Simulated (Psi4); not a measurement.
## TiH3: field calculation

TiH3, multiplicity 2, computed with PTPSS/heavy-aug-cc-pVTZ, UKS, in an applied electric field (Psi4 1.11).

The geometry comes from this level: GFN2-xTB.

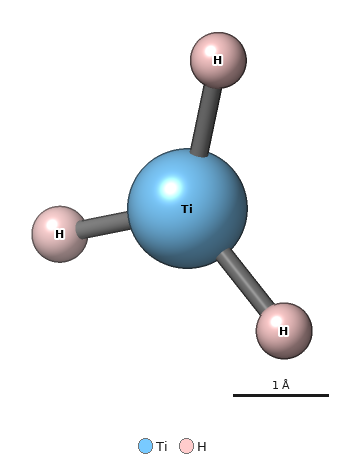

The structure (ball-and-stick view, seen at a tilt). Sticks mark near contacts. Bond lengths as drawn: H–Ti 1.70 Å.

## Input file (input.inp)
```
memory 1.6 GB

molecule system {
  0 2
  Ti
  H 1 R2
  H 1 R3 2 A3
  H 1 R4 2 A4 3 D4

  R2 = 1.695011
  R3 = 1.695103
  A3 = 119.99875
  R4 = 1.695065
  A4 = 119.97847
  D4 = 179.97792
  symmetry c1
  no_reorient
  no_com
}

set basis heavy-aug-cc-pVTZ
set reference uks
set scf_type mem_df
set perturb_h true
set perturb_with dipole
set perturb_dipole [0.005, 0.0, 0.0]

E = energy('ptpss')
```

Run as:
```bash
psi4 -n 1 input.inp input.out
```

## Output
```
Psi4 1.11 release

   => Loading Basis Set <=

    Name: HEAVY-AUG-CC-PVTZ
    Role: ORBITAL
    Keyword: BASIS

         ---------------------------------------------------------
                                   SCF
                              UKS Reference
                        1 Threads,   1525 MiB Core
         ---------------------------------------------------------

  ==> Geometry <==

    Molecular point group: c1
    Full point group: C1

    Geometry (in Angstrom), charge = 0, multiplicity = 2:

       Center              X                  Y                   Z               Mass
    ------------   -----------------  -----------------  -----------------  -----------------
         TI          -0.000011187834     0.000005276545    -0.000010097838    47.947941980000
         H           -0.000011187834     0.000005276545     1.695000902162     1.007825032230
         H           -0.000011187834     1.468026026933    -0.847529570795     1.007825032230
         H            0.000554644281    -1.468282338614    -0.846990920069     1.007825032230

  Running in c1 symmetry.

  Rotational constants: A =      3.88218  B =      3.87993  C =      1.94053 [cm^-1]
  Rotational constants: A = 116384.88214  B = 116317.50925  C =  58175.59433 [MHz]
  Nuclear repulsion =   21.145133147793633

  Charge       = 0
  Multiplicity = 2
  Electrons    = 25
  Nalpha       = 13
  Nbeta        = 12

  ==> Algorithm <==

  SCF Algorithm Type is MEM_DF.
  DIIS enabled.
  MOM disabled.
  Fractional occupation disabled.
  Guess Type is SAD.
  Energy threshold   = 1.00e-06
  Density threshold  = 1.00e-06
  Integral threshold = 1.00e-12

  ==> Primary Basis <==

  Basis Set: HEAVY-AUG-CC-PVTZ
    Blend: HEAVY-AUG-CC-PVTZ
    Number of shells: 43
    Number of basis functions: 135
    Number of Cartesian functions: 164
    Spherical Harmonics?: true
    Max angular momentum: 4

  ==> DFT Potential <==

   => LibXC <=

    Version 7.1.2

   => Composite Functional: PTPSS <=

    PTPSS SOS Double Hybrid XC Functional

    Deriv               =              1
    GGA                 =           TRUE
    Meta                =           TRUE

    Exchange Hybrid     =           TRUE
    MP2 Hybrid          =           TRUE

   => Exchange Functionals <=

    0.5000   XC_MGGA_X_TPSS

   => Exact (HF) Exchange <=

    0.5000               HF

   => Correlation Functionals <=

    0.6250   XC_MGGA_C_TPSS

   => MP2 Correlation <=

    MP2 SCS Hybrid      =           TRUE
    MP2 OS Alpha        =       0.375000
    MP2 SS Alpha        =       0.000000

   => LibXC Density Thresholds  <==

    XC_MGGA_C_TPSS:  1.00E-15
    XC_MGGA_X_TPSS:  1.00E-15

   => Molecular Quadrature <=

    Radial Scheme          =       TREUTLER
    Pruning Scheme         =           NONE
    Nuclear Scheme         =       TREUTLER

    Blocking Scheme        =         OCTREE
    BS radius alpha        =              1
    Pruning alpha          =              1
    Radial Points          =             75
    Spherical Points       =            302
    Total Points           =          89143
    Total Blocks           =            709
    Max Points             =            256
    Max Functions          =            135
    Weights Tolerance      =       1.00E-15

   => Loading Basis Set <=

    Name: (HEAVY-AUG-CC-PVTZ AUX)
    Role: JKFIT
    Keyword: DF_BASIS_SCF

  ==> Integral Setup <==

  DFHelper Memory: AOs need 0.054 GiB; user supplied 0.318 GiB.
  SCF_SUBTYPE=INCORE selected. In-core MEM_DF algorithm will be used.
  Using in-core AOs.

  ==> MemDFJK: Density-Fitted J/K Matrices <==

    J tasked:                   Yes
    K tasked:                   Yes
    wK tasked:                   No
    Memory [MiB]:               325
    Algorithm:                 Core
    Schwarz Cutoff:           1E-12
    Mask sparsity (%):       0.0000
    Fitting Condition:        1E-10

   => Auxiliary Basis Set <=

  Basis Set: (HEAVY-AUG-CC-PVTZ AUX)
    Blend: DEF2-UNIVERSAL-JKFIT + HEAVY-AUG-CC-PVTZ-JKFIT
    Number of shells: 88
    Number of basis functions: 354
    Number of Cartesian functions: 482
    Spherical Harmonics?: true
    Max angular momentum: 6

  Cached 100.0% of DFT collocation blocks in 0.800 [GiB].

  Perturbing V by 0.005000 mu(x).
  Minimum eigenvalue in the overlap matrix is 5.0053171909E-05.
  Reciprocal condition number of the overlap matrix is 8.9905837190E-06.
    Using symmetric orthogonalization.

  ==> Pre-Iterations <==

  SCF Guess: Superposition of Atomic Densities via on-the-fly atomic UHF (no occupation information).

   -------------------------
    Irrep   Nso     Nmo
   -------------------------
     A        135     135
   -------------------------
    Total     135     135
   -------------------------

  ==> Iterations <==

                           Total Energy        Delta E     RMS |[F,P]|

   @DF-UKS iter SAD:  -850.18522859886082   -8.50185e+02   0.00000e+00
   @DF-UKS iter   1:  -850.76170803002844   -5.76479e-01   1.52113e-03 ADIIS/DIIS
   @DF-UKS iter   2:  -850.78585964701790   -2.41516e-02   4.84572e-04 ADIIS/DIIS
   @DF-UKS iter   3:  -850.78697255799136   -1.11291e-03   3.89943e-04 ADIIS/DIIS
   @DF-UKS iter   4:  -850.78824212255040   -1.26956e-03   7.02446e-05 DIIS
   @DF-UKS iter   5:  -850.78841734460616   -1.75222e-04   2.44591e-05 DIIS
   @DF-UKS iter   6:  -850.78845889942170   -4.15548e-05   1.63779e-05 DIIS
   @DF-UKS iter   7:  -850.78848194001966   -2.30406e-05   8.68594e-06 DIIS
   @DF-UKS iter   8:  -850.78849070331910   -8.76330e-06   2.51000e-06 DIIS
   @DF-UKS iter   9:  -850.78849129258322   -5.89264e-07   1.74006e-06 DIIS
   @DF-UKS iter  10:  -850.78849160370839   -3.11125e-07   1.21127e-06 DIIS
   @DF-UKS iter  11:  -850.78849186166156   -2.57953e-07   6.67905e-07 DIIS
  Energy and wave function converged.

  ==> Post-Iterations <==

   Electrons on quadrature grid:
      Nalpha   =   13.0000006469 ; deviation = 6.469e-07
      Nbeta    =   12.0000008989 ; deviation = 8.989e-07
      Ntotal   =   25.0000015458 ; deviation = 1.546e-06

   @Spin Contamination Metric:   1.307939162E-02
   @S^2 Expected:                7.500000000E-01
   @S^2 Observed:                7.630793916E-01
   @S   Expected:                5.000000000E-01
   @S   Observed:                5.000000000E-01

    Orbital Energies [Eh]
    ---------------------

    Alpha Occupied:

       1A   -180.705008     2A    -20.556879     3A    -17.103756
       4A    -17.101324     5A    -17.096654     6A     -2.638828
       7A     -1.686676     8A     -1.671841     9A     -1.658259
      10A     -0.373373    11A     -0.336158    12A     -0.331674
      13A     -0.327913

    Alpha Virtual:

      14A     -0.048391    15A     -0.032246    16A     -0.025143
      17A     -0.022439    18A     -0.014151    19A      0.008704
      20A      0.013953    21A      0.014340    22A      0.035259
      23A      0.048665    24A      0.048724    25A      0.060383
      26A      0.061994    27A      0.066117    28A      0.101617
      29A      0.118636    30A      0.118725    31A      0.145119
      32A      0.152157    33A      0.153127    34A      0.158355
      35A      0.160969    36A      0.170680    37A      0.222092
      38A      0.258032    39A      0.261470    40A      0.266470
      41A      0.275640    42A      0.278260    43A      0.278821
      44A      0.337635    45A      0.338423    46A      0.380239
      47A      0.407856    48A      0.458126    49A      0.462152
      50A      0.541919    51A      0.555272    52A      0.570966
      53A      0.614449    54A      0.636484    55A      0.638014
      56A      0.728227    57A      0.734702    58A      0.780492
      59A      0.825076    60A      0.854593    61A      0.877211
      62A      0.878941    63A      0.904921    64A      0.907358
      65A      0.939910    66A      0.946937    67A      0.950791
      68A      0.951008    69A      0.952074    70A      0.955752
      71A      1.035423    72A      1.204246    73A      1.206475
      74A      1.214391    75A      1.385620    76A      1.385742
      77A      1.387901    78A      1.390670    79A      1.443567
      80A      1.461290    81A      1.587502    82A      1.588906
      83A      1.767893    84A      1.942080    85A      2.008139
      86A      2.014028    87A      2.055405    88A      2.166316
      89A      2.199869    90A      2.340945    91A      2.344161
      92A      2.372836    93A      2.905507    94A      3.019044
      95A      3.023793    96A      3.050494    97A      3.096094
      98A      3.100442    99A      3.103977   100A      3.104546
     101A      3.248808   102A      3.254319   103A      3.260121
     104A      3.300811   105A      3.386413   106A      3.394974
     107A      3.497556   108A      3.578424   109A      3.586231
     110A      3.592666   111A      3.614772   112A      3.616217
     113A      3.617820   114A      3.700632   115A      3.713747
     116A      3.727878   117A      3.827161   118A      3.878233
     119A      3.938025   120A      3.946740   121A      4.008034
     122A      4.029768   123A      4.039065   124A      4.280416
     125A      4.281021   126A      4.290450   127A      4.299030
     128A      4.314742   129A      4.412262   130A      4.415189
     131A      4.669392   132A      4.672011   133A      4.942523
     134A      5.199241   135A      5.210431

    Beta Occupied:

       1A   -180.705046     2A    -20.543095     3A    -17.099332
       4A    -17.084381     5A    -17.078814     6A     -2.587799
       7A     -1.641110     8A     -1.607882     9A     -1.588908
      10A     -0.374918    11A     -0.334685    12A     -0.327408

    Beta Virtual:

      13A     -0.034791    14A     -0.016566    15A     -0.015277
      16A     -0.009186    17A     -0.006755    18A      0.014048
      19A      0.015128    20A      0.016938    21A      0.023820
      22A      0.035939    23A      0.049154    24A      0.049188
      25A      0.062644    26A      0.065443    27A      0.067469
      28A      0.103828    29A      0.121355    30A      0.123398
      31A      0.149361    32A      0.155393    33A      0.155998
      34A      0.165776    35A      0.173123    36A      0.183274
      37A      0.222660    38A      0.261916    39A      0.264702
      40A      0.264958    41A      0.276966    42A      0.279857
      43A      0.280640    44A      0.339762    45A      0.341081
      46A      0.384725    47A      0.411076    48A      0.457607
      49A      0.463849    50A      0.569180    51A      0.577792
      52A      0.598947    53A      0.616759    54A      0.643771
      55A      0.645493    56A      0.735558    57A      0.742283
      58A      0.785268    59A      0.826203    60A      0.858146
      61A      0.886757    62A      0.891890    63A      0.908428
      64A      0.909135    65A      0.941631    66A      0.957113
      67A      0.960415    68A      0.961351    69A      0.964977
      70A      0.965349    71A      1.039780    72A      1.205223
      73A      1.209687    74A      1.216919    75A      1.384030
      76A      1.385503    77A      1.394218    78A      1.397703
      79A      1.447910    80A      1.464129    81A      1.590876
      82A      1.599358    83A      1.777150    84A      1.964366
      85A      2.014137    86A      2.038486    87A      2.070499
      88A      2.212756    89A      2.247304    90A      2.356809
      91A      2.357909    92A      2.380332    93A      2.903478
      94A      3.028580    95A      3.029178    96A      3.067265
      97A      3.093105    98A      3.105216    99A      3.107744
     100A      3.128575   101A      3.254306   102A      3.276665
     103A      3.284503   104A      3.325945   105A      3.394395
     106A      3.403162   107A      3.497882   108A      3.574796
     109A      3.584414   110A      3.617779   111A      3.633757
     112A      3.665990   113A      3.675458   114A      3.698219
     115A      3.738269   116A      3.767886   117A      3.839500
     118A      3.877535   119A      3.935945   120A      3.954720
     121A      4.011215   122A      4.034647   123A      4.039828
     124A      4.278579   125A      4.280172   126A      4.288004
     127A      4.298887   128A      4.318093   129A      4.413261
     130A      4.415218   131A      4.671637   132A      4.676543
     133A      4.944535   134A      5.199961   135A      5.216402

    Final Occupation by Irrep:
              A
    DOCC [    12 ]
    SOCC [     1 ]
    NA   [    13 ]
    NB   [    12 ]

  @DF-UKS Final Energy:  -850.78849186166156

   => Energetics <=

    Nuclear Repulsion Energy =             21.1451331477936328
    One-Electron Energy =               -1206.2690906862480915
    Two-Electron Energy =                 356.0752440424805059
    DFT Exchange-Correlation Energy =     -21.7397783656875738
    Empirical Dispersion Energy =           0.0000000000000000
    VV10 Nonlocal Energy =                  0.0000000000000000
    Total Energy =                       -850.7884918616615550

  UHF NO Occupations:
  HONO-2 :   11  A 1.9979928
  HONO-1 :   12  A 1.9962381
  HONO-0 :   13  A 1.0000000
  LUNO+0 :   14  A 0.0037619
  LUNO+1 :   15  A 0.0020072
  LUNO+2 :   16  A 0.0004300
  LUNO+3 :   17  A 0.0001669

Computation Completed

Properties will be evaluated at   0.000000,   0.000000,   0.000000 [a0]

Properties computed using the SCF density matrix

 Multipole Moments:

 ------------------------------------------------------------------------------------
     Multipole            Electronic (a.u.)      Nuclear  (a.u.)        Total (a.u.)
 ------------------------------------------------------------------------------------

 L = 1.  Multiply by 2.5417464519 to convert [e a0] to [Debye]
 Dipole X            :         -0.1641624            0.0005407           -0.1636217
 Dipole Y            :         -0.0370947           -0.0002550           -0.0373498
 Dipole Z            :          0.0816823            0.0004880            0.0821704
 Magnitude           :                                                    0.1868664

 ------------------------------------------------------------------------------------

	total time  =         22 seconds =       0.37 minutes

   => Loading Basis Set <=

    Name: (HEAVY-AUG-CC-PVTZ AUX)
    Role: RIFIT
    Keyword: DF_BASIS_MP2

	 --------------------------------------------------------
	                          DF-MP2
	      2nd-Order Density-Fitted Moller-Plesset Theory
	              UMP2 Wavefunction,   1 Threads

	 --------------------------------------------------------

	 --------------------------------------------------------
	                 NBF =   135, NAUX =   399
	 --------------------------------------------------------
	   CLASS    FOCC     OCC    AOCC    AVIR     VIR    FVIR
	   ALPHA       0      13      13     122     122       0
	    BETA       0      12      12     123     123       0
	 --------------------------------------------------------

	-----------------------------------------------------------
	 ==================> DF-MP2 Energies <====================
	-----------------------------------------------------------
	 Reference Energy          =    -850.7884918616615550 [Eh]
	 Singles Energy            =      -0.0000000000000000 [Eh]
	 Same-Spin Energy          =      -0.1320180024206049 [Eh]
	 Opposite-Spin Energy      =      -0.3815666438668062 [Eh]
	 Correlation Energy        =      -0.5135846462874112 [Eh]
	 Total Energy              =    -851.3020765079489820 [Eh]
	-----------------------------------------------------------
	 ================> DF-SCS-MP2 Energies <==================
	-----------------------------------------------------------
	 SCS Same-Spin Scale       =       0.0000000000000000 [-]
	 SCS Opposite-Spin Scale   =       0.3750000000000000 [-]
	 SCS Same-Spin Energy      =      -0.0000000000000000 [Eh]
	 SCS Opposite-Spin Energy  =      -0.1430874914500523 [Eh]
	 SCS Correlation Energy    =      -0.5018859734470358 [Eh]
	 SCS Total Energy          =    -851.2903778351086430 [Eh]
	-----------------------------------------------------------

    PTPSS Energy Summary
    --------------------
    DFT Reference Energy                  =  -850.7884918616615550
    Scaled MP2 Correlation                =    -0.1430874914500523
    @Final double-hybrid DFT total energy =  -850.9315793531116014

	total time  =          2 seconds =       0.03 minutes

    Psi4 run time: 0:00:23.13
```

## Results in brief

```csv
quantity,value
outcome,converged
total energy,−850.931579 hartree
SCF energy,−850.788492 hartree
basis functions,135
⟨S²⟩,0.763
hardware,"1 thread of AMD EPYC (Zen 5), 64 GiB of memory available, shared host"
wall time,24 s
peak memory,1.6 GiB
```
